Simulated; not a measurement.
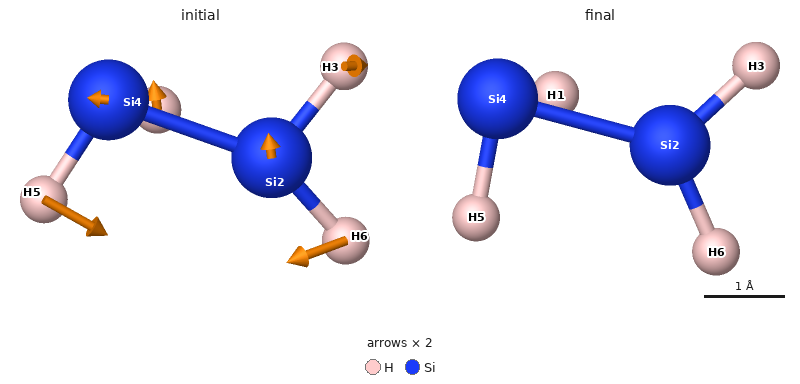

The structure of Si$_{2}$H$_{4}$ before (left) and after (right) a constrained relaxation, at one scale. The orange arrows give the displacements, magnified 2 times.

A ball-and-stick model, seen face on.

The reaction that was planned forms H1–Si4 and breaks H1–Si2 (atoms numbered from 1 in input order).

The calculation used RKS PBE0-D4/def2-SVP. (held fixed: the distance between atoms 1 (H) and 4 (Si), the distance between atoms 1 (H) and 2 (Si), counting from 1; force threshold 0.04 eV/Å; at most 150 steps)

**What changed between the two?**

After 6 accepted moves (7 points after the start) the energy has fallen by 0.257 eV. The largest force component left free by the constraints goes from 0.72 to 0.0072 eV/Å. The line search rejected the trial step at point 6 of the run, counted from 0. The atom that moves furthest after the best rigid fit is H5 (0.48 Å). By element the largest moves are H 0.48 Å, Si 0.16 Å. Some distances before and after: Si2–Si4 2.218 → 2.281 Å, Si4–H5 1.497 → 1.534 Å, Si2–H3 1.470 → 1.499 Å, Si2–H6 1.485 → 1.501 Å. Bond angles that change, for instance: Si4–Si2–H6 150.9° → 129.5°, Si2–Si4–H5 102.5° → 84.0°, H3–Si2–Si4 109.1° → 123.1°.

Timing: the PBE0-D4/def2-SVP run behind this (6 atoms in its input) took 5.5 s on 2 threads of Arm Neoverse V2. The command was `dft run in.yaml --threads 2 --pin off --events-out ev --progress --plain --max-ram 4352MiB`. The host was shared, and the program was a development build.
